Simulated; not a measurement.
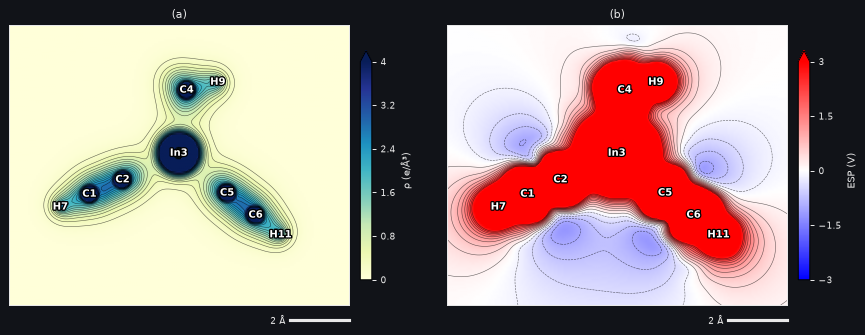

Figure 1: C5H5In (SMILES C#[C][In]([CH3])[C]#C). (a) electron density; (b) molecular electrostatic potential on the plane of atoms C2, In3 and C5.

Geometry: PBE0-D4/def2-TZVP; core potentials replace the inner electrons of In.

These are results of RKS PBE0-D4/def2-TZVPP, not measurements.

The calculation's input:

```
crystal:
  periodic: [false, false, false]
  atoms:
    - {symbol: C, position_ang: [2.774629, -0.418036, -1.666768]}
    - {symbol: C, position_ang: [1.743559, -0.261028, -1.054084]}
    - {symbol: In, position_ang: [-0.009037, -0.001840, 0.058730]}
    - {symbol: C, position_ang: [-0.053935, -0.262713, 2.173870]}
    - {symbol: C, position_ang: [-1.701407, 0.523192, -1.052280]}
    - {symbol: C, position_ang: [-2.700277, 0.827377, -1.662859]}
    - {symbol: H, position_ang: [3.678922, -0.554401, -2.215465]}
    - {symbol: H, position_ang: [0.108151, -1.315505, 2.411947]}
    - {symbol: H, position_ang: [-1.012994, 0.052473, 2.582071]}
    - {symbol: H, position_ang: [0.748103, 0.315146, 2.634672]}
    - {symbol: H, position_ang: [-3.575704, 1.095344, -2.209834]}
basis:
  gaussian: {orbitals: def2-TZVPP}
hamiltonian: {xc: pbe0, dispersion: d4}
output: {orbitals: {seedname: orbitals}}
```

Launched as:

```sh
dft run in.yaml --threads 4 --pin off --events-out ev --progress --plain --max-ram 10444MiB
```

What does the map show?

Answer.
- Atoms in the plane: C, In and H.
- C–C (1.21 Å): ρ at the midpoint is about 2.8 e/Å³.
- C–In (2.09 Å): ρ at the midpoint is about 0.72 e/Å³.
- C–H (1.07 Å): the density is about 2.1 e/Å³ at the midpoint.
- C–In (2.13 Å): the density is about 0.7 e/Å³ at the midpoint.
- Outside the dense part of the molecule the potential is most negative (−1.2 V) near C2.

Time and hardware: the PBE0-D4/def2-TZVPP single point behind this (11 atoms in its input) took 3.9 s on 4 threads of AMD EPYC 7B13. The host was shared, and the program was a development build.
